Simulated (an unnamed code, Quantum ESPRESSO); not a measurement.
# Screening and band shifts of honeycomb InAs, 3 layers, AB stacking, part 4 of 6

Aim: how honeycomb InAs, 3 layers, AB stacking screens a field along its normal, and what the field does to its bands.

Quantum ESPRESSO 7.5; plane-wave DFT, LDA, GBRV ultrasoft pseudopotentials; geometry and cross-check by the unnamed code with PAW datasets.

So far. Step 4 (Potential by pp.x): The vacuum is flat to 0.2 meV/Å, so its level is well defined. Inside the slab the curve depends on the local part of the pseudopotentials; only the vacuum level has a meaning of its own. Step 5 (Bands along a path: no field): By band count these two levels touch or overlap: there is no gap, and they are no band edges.

**6. Self-consistent run: field 0.1 V/Å**

eamp is the field in Hartree atomic units (1 a.u. = 51.42 V/Å). With dipfield on, it is the field in the vacuum beside an isolated sheet. The run starts from the density of the one before.

f1.in

```
&control
  prefix = 'f1'
  outdir = './out'
  pseudo_dir = './pseudo'
  calculation = 'scf'
  tprnfor = .true.
  tefield = .true.
  dipfield = .true.
/
&system
  ibrav = 0
  nat = 6
  ntyp = 2
  ecutwfc = 40
  ecutrho = 200
  occupations = 'smearing'
  smearing = 'fd'
  degauss = 0.004
  edir = 3
  emaxpos = 0.97
  eopreg = 0.04
  eamp = 0.00194469
/
&electrons
  conv_thr = 1e-09
  mixing_beta = 0.4
  electron_maxstep = 120
  mixing_mode = 'plain'
  startingpot = 'file'
/
ATOMIC_SPECIES
  As  74.9216  as_lda_v1.uspp.F.UPF
  In  114.8180  in_lda_v1.4.uspp.F.UPF
CELL_PARAMETERS angstrom
  4.34089603705424 0.00000000000000 -0.00000000000000
  -2.17044801852712 3.75932624327617 -0.00000000000000
  -0.00000000000000 -0.00000000000000 25.58000000000000
ATOMIC_POSITIONS crystal
  As  0.666666666667 0.333333333333 0.349085818733
  In  0.333333333333 0.666666666667 0.378709512773
  As  -0.000000000000 -0.000000000000 0.481706415584
  In  0.666666666667 0.333333333333 0.514302167437
  As  0.666666666667 0.333333333333 0.624919224277
  In  0.333333333333 0.666666666667 0.651276861196
K_POINTS automatic
  6 6 1 0 0 0
```

Started as:

```bash
$ cp -r out/f0.save out/f1.save
$ OMP_NUM_THREADS=1 mpirun -n 4 pw.x -nk 2 -in f1.in > f1.out
```

What it wrote:

```text
[banner, memory and clock lines left out]
Program PWSCF v.7.5 starts
[...]
number of electrons       =        54.00
     number of Kohn-Sham states=           32
     kinetic-energy cutoff     =      40.0000  Ry
     charge density cutoff     =     200.0000  Ry
[...]
number of k points=    20  Fermi-Dirac smearing, width (Ry)=  0.0040
[...]
Dense  grid:   134641 G-vectors     FFT dimensions: (  40,  40, 225)
[...]
The initial density is read from file :
[...]
negative rho (up, down):  3.487E-04 0.000E+00
[...]
Starting wfcs are   39 randomized atomic wfcs
[...]
negative rho (up, down):  3.515E-04 0.000E+00
[...]
estimated scf accuracy    <       0.12931841 Ry
[...]
negative rho (up, down):  2.849E-04 0.000E+00
[...]
estimated scf accuracy    <      42.76305917 Ry
[...]
negative rho (up, down):  2.810E-04 0.000E+00
[...]
estimated scf accuracy    <       0.03604628 Ry
[...]
negative rho (up, down):  2.811E-04 0.000E+00
[...]
estimated scf accuracy    <       0.02934090 Ry
[...]
negative rho (up, down):  2.841E-04 0.000E+00
[...]
estimated scf accuracy    <       0.01728098 Ry
[...]
negative rho (up, down):  2.905E-04 0.000E+00
[...]
estimated scf accuracy    <       0.01091156 Ry
[...]
negative rho (up, down):  2.966E-04 0.000E+00
[...]
estimated scf accuracy    <       0.00593311 Ry
[...]
negative rho (up, down):  3.091E-04 0.000E+00
[...]
estimated scf accuracy    <       0.00369355 Ry
[...]
negative rho (up, down):  3.271E-04 0.000E+00
[...]
estimated scf accuracy    <       0.00171605 Ry
[...]
negative rho (up, down):  3.425E-04 0.000E+00
[...]
estimated scf accuracy    <       0.00026749 Ry
[...]
negative rho (up, down):  3.443E-04 0.000E+00
[...]
estimated scf accuracy    <       0.00000095 Ry
[...]
negative rho (up, down):  3.454E-04 0.000E+00
[...]
estimated scf accuracy    <       0.00000830 Ry
[...]
negative rho (up, down):  3.485E-04 0.000E+00
[...]
estimated scf accuracy    <       0.00000331 Ry
[...]
negative rho (up, down):  3.498E-04 0.000E+00
[...]
estimated scf accuracy    <       0.00000110 Ry
[...]
negative rho (up, down):  3.513E-04 0.000E+00
[...]
estimated scf accuracy    <       0.00000116 Ry
[...]
negative rho (up, down):  3.512E-04 0.000E+00
[...]
estimated scf accuracy    <       0.00000196 Ry
[...]
negative rho (up, down):  3.516E-04 0.000E+00
[...]
estimated scf accuracy    <       0.00000198 Ry
[...]
negative rho (up, down):  3.511E-04 0.000E+00
[...]
estimated scf accuracy    <       0.00000285 Ry
[...]
negative rho (up, down):  3.504E-04 0.000E+00
[...]
estimated scf accuracy    <       0.00000119 Ry
[...]
negative rho (up, down):  3.507E-04 0.000E+00
[...]
estimated scf accuracy    <          5.8E-09 Ry
[...]
negative rho (up, down):  3.509E-04 0.000E+00
[...]
Computed dipole along edir(3) :
        Dipole                0.5337 Ry au,          1.3565 Debye
        Dipole field          0.0024 Ry au,
        E field amplitude [Ha a.u.]:  1.9447E-03
        Potential amp.       -0.0405 Ry
        Total length         46.4056 bohr
[...]
the Fermi energy is    -0.2316 ev
!    total energy              =    -518.66293891 Ry
     estimated scf accuracy    <          7.3E-10 Ry
     smearing contrib. (-TS)   =      -0.00091012 Ry
     internal energy E=F+TS    =    -518.66202879 Ry
[...]
one-electron contribution =   -2035.54018647 Ry
     hartree contribution      =    1040.23657334 Ry
     xc contribution           =    -204.63991505 Ry
     ewald contribution        =     681.28230455 Ry
     electric field correction =      -0.00080516 Ry
     convergence has been achieved in  21 iterations
     negative rho (up, down):  3.509E-04 0.000E+00
[...]
Total force =     0.014986     Total SCF correction =     0.000140
[...]
```

Read from the output:

| Property | Result |
| --- | --- |
| free energy | -7056.7688 eV |
| energy at zero smearing | -7056.7626 eV |
| Fermi energy | -0.2316 eV |
| dipole along the normal | 0.2824 e·Å |
| valence top, on the run's zero | -0.2990 eV |
| conduction bottom, on the run's zero | -0.2990 eV |
| gap by band count | 3.71e-7 eV |

By band count these two levels touch or overlap: there is no gap, and they are no band edges.

The dipole goes from 0.1878 to 0.2824 e Å, 0.9458 e Å per V/Å.

**7. Electrostatic potential**

f1.pot.in

```
&inputpp
  prefix = 'f1'
  outdir = './out'
  filplot = 'f1.pot.dat'
  plot_num = 11
/
```

Started as:

```bash
$ OMP_NUM_THREADS=1 mpirun -n 4 pp.x -in f1.pot.in > f1.pot.out
```

Read from the output:

| Property | Result |
| --- | --- |
| slope of the potential above | 0.1001 eV/Å |
| upper vacuum line continued to the top atoms, over the Fermi level | 3.420 eV |
| slope of the potential below | 0.09998 eV/Å |
| lower vacuum line continued to the bottom atoms, over the Fermi level | 5.779 eV |

The slope in the vacuum is 0.100 eV/Å for an applied 0.10 V/Å, as it should be.

**8. Self-consistent run: field 0.2 V/Å**

f2.in is the input of step 6 with these lines changed:

```diff
@@ -1,3 +1,3 @@
 &control
-  prefix = 'f1'
+  prefix = 'f2'
   outdir = './out'
@@ -21,3 +21,3 @@
   eopreg = 0.04
-  eamp = 0.00194469
+  eamp = 0.00388938
 /
```

Started as:

```bash
$ cp -r out/f0.save out/f2.save
$ OMP_NUM_THREADS=1 mpirun -n 4 pw.x -nk 2 -in f2.in > f2.out
```

What it wrote:

```text
[banner, memory and clock lines left out]
Program PWSCF v.7.5 starts
[...]
number of electrons       =        54.00
     number of Kohn-Sham states=           32
     kinetic-energy cutoff     =      40.0000  Ry
     charge density cutoff     =     200.0000  Ry
[...]
number of k points=    20  Fermi-Dirac smearing, width (Ry)=  0.0040
[...]
Dense  grid:   134641 G-vectors     FFT dimensions: (  40,  40, 225)
[...]
The initial density is read from file :
[...]
negative rho (up, down):  3.487E-04 0.000E+00
[...]
Starting wfcs are   39 randomized atomic wfcs
[...]
negative rho (up, down):  3.489E-04 0.000E+00
[...]
estimated scf accuracy    <       0.33283539 Ry
[...]
negative rho (up, down):  1.874E-04 0.000E+00
[...]
estimated scf accuracy    <      81.99537081 Ry
[...]
negative rho (up, down):  1.859E-04 0.000E+00
[...]
estimated scf accuracy    <       0.07484429 Ry
[...]
negative rho (up, down):  1.864E-04 0.000E+00
[...]
estimated scf accuracy    <       0.06577217 Ry
[...]
negative rho (up, down):  1.886E-04 0.000E+00
[...]
estimated scf accuracy    <       0.06332047 Ry
[...]
negative rho (up, down):  1.922E-04 0.000E+00
[...]
estimated scf accuracy    <       0.04610286 Ry
[...]
negative rho (up, down):  1.952E-04 0.000E+00
[...]
estimated scf accuracy    <       0.02391195 Ry
[...]
negative rho (up, down):  1.989E-04 0.000E+00
[...]
estimated scf accuracy    <       0.01735509 Ry
[...]
negative rho (up, down):  2.068E-04 0.000E+00
[...]
estimated scf accuracy    <       0.01157701 Ry
[...]
negative rho (up, down):  3.129E-04 0.000E+00
[...]
estimated scf accuracy    <       0.00576058 Ry
[...]
negative rho (up, down):  2.966E-04 0.000E+00
[...]
estimated scf accuracy    <       0.00012024 Ry
[...]
negative rho (up, down):  2.994E-04 0.000E+00
[...]
estimated scf accuracy    <       0.00007441 Ry
[...]
negative rho (up, down):  3.184E-04 0.000E+00
[...]
estimated scf accuracy    <       0.00004495 Ry
[...]
negative rho (up, down):  3.427E-04 0.000E+00
[...]
estimated scf accuracy    <       0.00000195 Ry
[...]
negative rho (up, down):  3.511E-04 0.000E+00
[...]
estimated scf accuracy    <       0.00000463 Ry
[...]
negative rho (up, down):  3.488E-04 0.000E+00
[...]
estimated scf accuracy    <       0.00000708 Ry
[...]
negative rho (up, down):  3.472E-04 0.000E+00
[...]
estimated scf accuracy    <       0.00000945 Ry
[...]
negative rho (up, down):  3.481E-04 0.000E+00
[...]
estimated scf accuracy    <       0.00000730 Ry
[...]
negative rho (up, down):  3.486E-04 0.000E+00
[...]
estimated scf accuracy    <       0.00000556 Ry
[...]
negative rho (up, down):  3.523E-04 0.000E+00
[...]
estimated scf accuracy    <       0.00000104 Ry
[...]
negative rho (up, down):  3.536E-04 0.000E+00
[...]
estimated scf accuracy    <       0.00000017 Ry
[...]
negative rho (up, down):  3.523E-04 0.000E+00
[...]
estimated scf accuracy    <       0.00000001 Ry
[...]
negative rho (up, down):  3.520E-04 0.000E+00
[...]
estimated scf accuracy    <          1.2E-09 Ry
[...]
negative rho (up, down):  3.521E-04 0.000E+00
[...]
Computed dipole along edir(3) :
        Dipole                0.7123 Ry au,          1.8104 Debye
        Dipole field          0.0032 Ry au,
        E field amplitude [Ha a.u.]:  3.8894E-03
        Potential amp.        0.0661 Ry
        Total length         46.4056 bohr
[...]
the Fermi energy is    -0.2127 ev
!    total energy              =    -518.66536227 Ry
     estimated scf accuracy    <          8.1E-11 Ry
     smearing contrib. (-TS)   =      -0.00088274 Ry
     internal energy E=F+TS    =    -518.66447953 Ry
[...]
one-electron contribution =   -2035.52798203 Ry
     hartree contribution      =    1040.22549792 Ry
     xc contribution           =    -204.64102254 Ry
     ewald contribution        =     681.28230455 Ry
     electric field correction =      -0.00327743 Ry
     convergence has been achieved in  24 iterations
     negative rho (up, down):  3.521E-04 0.000E+00
[...]
Total force =     0.014765     Total SCF correction =     0.000023
[...]
```

Read from the output:

| Quantity | Value |
| --- | --- |
| free energy | -7056.8018 eV |
| energy at zero smearing | -7056.7957 eV |
| Fermi energy | -0.2127 eV |
| dipole along the normal | 0.3769 e·Å |
| valence top, on the run's zero | -0.2830 eV |
| conduction bottom, on the run's zero | -0.2830 eV |
| gap by band count | 3.07e-6 eV |

By band count these two levels touch or overlap: there is no gap, and they are no band edges.

The dipole goes from 0.1878 to 0.3769 e Å, 0.9454 e Å per V/Å.

**9. Electrostatic potential**

f2.pot.in

```
&inputpp
  prefix = 'f2'
  outdir = './out'
  filplot = 'f2.pot.dat'
  plot_num = 11
/
```

Started as:

```bash
$ OMP_NUM_THREADS=1 mpirun -n 4 pp.x -in f2.pot.in > f2.pot.out
```

Read from the output:

```
slope of the potential above                                          : 0.2001 eV/Å
upper vacuum line continued to the top atoms, over the Fermi level    : 3.274 eV
slope of the potential below                                          : 0.2000 eV/Å
lower vacuum line continued to the bottom atoms, over the Fermi level : 5.908 eV
```

The slope in the vacuum is 0.200 eV/Å for an applied 0.20 V/Å, as it should be.

**10. Bands along a path: field 0.2 V/Å**

f2.bands.in

```
&control
  prefix = 'f2.bands'
  outdir = './out'
  pseudo_dir = './pseudo'
  calculation = 'bands'
  tefield = .true.
  dipfield = .true.
/
&system
  ibrav = 0
  nat = 6
  ntyp = 2
  ecutwfc = 40
  ecutrho = 200
  occupations = 'smearing'
  smearing = 'fd'
  degauss = 0.004
  edir = 3
  emaxpos = 0.97
  eopreg = 0.04
  eamp = 0.00388938
  nbnd = 33
/
&electrons
  conv_thr = 1e-07
  mixing_beta = 0.4
  electron_maxstep = 120
  mixing_mode = 'local-TF'
/
ATOMIC_SPECIES
  As  74.9216  as_lda_v1.uspp.F.UPF
  In  114.8180  in_lda_v1.4.uspp.F.UPF
CELL_PARAMETERS angstrom
  4.34089603705424 0.00000000000000 -0.00000000000000
  -2.17044801852712 3.75932624327617 -0.00000000000000
  -0.00000000000000 -0.00000000000000 25.58000000000000
ATOMIC_POSITIONS crystal
  As  0.666666666667 0.333333333333 0.349085818733
  In  0.333333333333 0.666666666667 0.378709512773
  As  -0.000000000000 -0.000000000000 0.481706415584
  In  0.666666666667 0.333333333333 0.514302167437
  As  0.666666666667 0.333333333333 0.624919224277
  In  0.333333333333 0.666666666667 0.651276861196
K_POINTS crystal_b
4
  0.0000000000 0.0000000000 0.0000000000 14
  0.5000000000 0.0000000000 0.0000000000 14
  0.3333333333 0.3333333333 0.0000000000 14
  0.0000000000 0.0000000000 0.0000000000 1
```

Started as:

```bash
$ cp -r out/f2.save out/f2.bands.save
$ cp out/f2.xml out/f2.bands.xml
$ OMP_NUM_THREADS=1 mpirun -n 4 pw.x -nk 4 -in f2.bands.in > f2.bands.out
```

What it wrote:

```text
[banner, memory and clock lines left out]
Program PWSCF v.7.5 starts
[citation notice left out]

[...]
bravais-lattice index     =            0
     lattice parameter (alat)  =       8.2031  a.u.
     unit-cell volume          =    2816.9980 (a.u.)^3
     number of atoms/cell      =            6
     number of atomic types    =            2
     number of electrons       =        54.00
     number of Kohn-Sham states=           33
     kinetic-energy cutoff     =      40.0000  Ry
     charge density cutoff     =     200.0000  Ry
     Exchange-correlation=  SLA  PZ   NOGX NOGC
                           (   1   1   0   0   0   0   0)

[...]
PseudoPot. # 1 for As read from file:
     ./pseudo/as_lda_v1.uspp.F.UPF
     Pseudo is Ultrasoft + core correction, Zval =  5.0
     Generated by new atomic code, or converted to UPF format
     Using radial grid of  875 points,  6 beta functions with:
                l(1) =   0
                l(2) =   0
                l(3) =   1
                l(4) =   1
                l(5) =   2
                l(6) =   2
     Q(r) pseudized with  8 coefficients,  rinner =    1.300   1.300   1.300
                                                       1.300   1.300

     PseudoPot. # 2 for In read from file:
     ./pseudo/in_lda_v1.4.uspp.F.UPF
     Pseudo is Ultrasoft + core correction, Zval = 13.0
     Generated by new atomic code, or converted to UPF format
     Using radial grid of  889 points,  6 beta functions with:
                l(1) =   0
                l(2) =   0
                l(3) =   1
                l(4) =   1
                l(5) =   2
                l(6) =   2
     Q(r) pseudized with  6 coefficients,  rinner =    1.400   1.400   1.400
                                                       1.400   1.400

     atomic species   valence    mass     pseudopotential
     As                5.00    74.92160     As( 1.00)
     In               13.00   114.81800     In( 1.00)

     No symmetry found

[...]
number of k points=    43  Fermi-Dirac smearing, width (Ry)=  0.0040
[...]
Dense  grid:   134641 G-vectors     FFT dimensions: (  40,  40, 225)

     Smooth grid:    96459 G-vectors     FFT dimensions: (  36,  36, 200)

     The potential is recalculated from file :
     ./out/f2.bands.save/charge-density

     negative rho (up, down):  3.521E-04 0.000E+00

     Adding external electric field

     Computed dipole along edir(3) :
        Dipole                0.7123 Ry au,          1.8104 Debye
        Dipole field          0.0032 Ry au,

        E field amplitude [Ha a.u.]:  3.8894E-03
        Potential amp.        0.0661 Ry
        Total length         46.4056 bohr

     Starting wfcs are   39 randomized atomic wfcs

     Band Structure Calculation
     Davidson diagonalization with overlap

     ethr =  1.85E-10,  avg # of iterations = 50.3

     End of band structure calculation

          k = 0.0000 0.0000 0.0000 ( 12055 PWs)   bands (ev):

   -15.4153 -15.3232 -15.3232 -15.2355 -15.2355 -14.4768 -14.3780 -14.3780
   -14.2962 -14.2962 -14.2486 -14.1686 -14.1686 -14.0845 -14.0845 -12.1832
   -11.1728 -10.5936  -4.9844  -3.3287  -2.1053  -1.6558  -1.6558  -0.5568
    -0.5568  -0.3511  -0.2830  -0.2830   0.4664   0.7005   1.5797   3.3254
     3.3254

          k = 0.0357 0.0206 0.0000 ( 12055 PWs)   bands (ev):

   -15.4155 -15.3234 -15.3227 -15.2357 -15.2353 -14.4766 -14.3787 -14.3777
   -14.2964 -14.2959 -14.2487 -14.1689 -14.1683 -14.0847 -14.0842 -12.1732
   -11.1626 -10.5842  -4.9822  -3.3420  -2.2318  -1.6869  -1.6777  -0.6532
    -0.5868  -0.4530  -0.2935  -0.2214   0.6319   0.8107   1.5949   3.2771
     3.3621

[...]
```

This step gave:

```
gap by band count : 1.63e-6 eV
```

Band numbers count within the set of bands kept for display. Electronic bands along the path, in eV, zero at the Fermi level; # counts the bands kept:

```csv
point,#6,#7,#8,#9,#10,#11,#12,#13
Γ,-0.34,-0.34,-0.14,-0.07,-0.07,0.68,0.91,1.79
M,-1.72,-1.36,-1.07,-0.52,0.22,0.89,1.19,2.31
K,-2.79,-2.24,-0.57,-0.24,0.28,1.51,2.57,3.55
Γ,-0.34,-0.34,-0.14,-0.07,-0.07,0.68,0.91,1.79
```

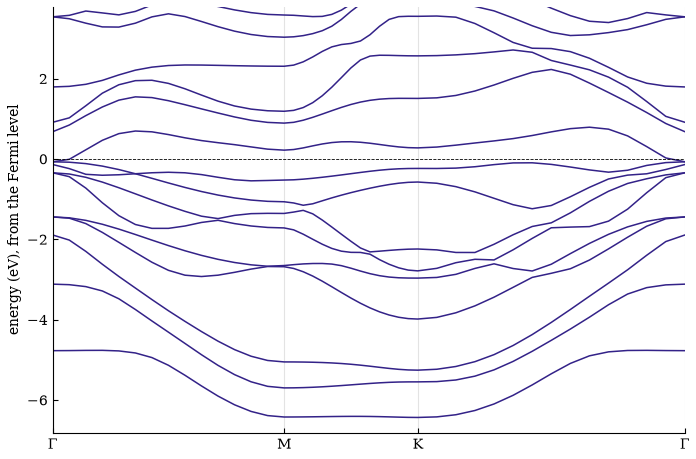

Electronic bands along the path.

By band count these two levels touch or overlap: there is no gap, and they are no band edges.

Upper empty bands that drop with the field can be states of the vacuum, held by the sawtooth; they depend on the cell's width.

(Part 4 of 6 ends here.)

[Logs are printed without paths, hosts, clocks, repeated set-up lines and the standing remarks that a program may print on its own settings, such as how far it seeks lower states.]

[Hosts, paths, dates, database ids (printed as entryN), source tags and the programs' standing remarks are cut or masked in the printed files.]

[Maps of the electrostatic potential energy from the unnamed code leave out the sawtooth potential of an applied field or a dipole correction, so their vacuum need not be flat; planar profiles and work functions include it.]
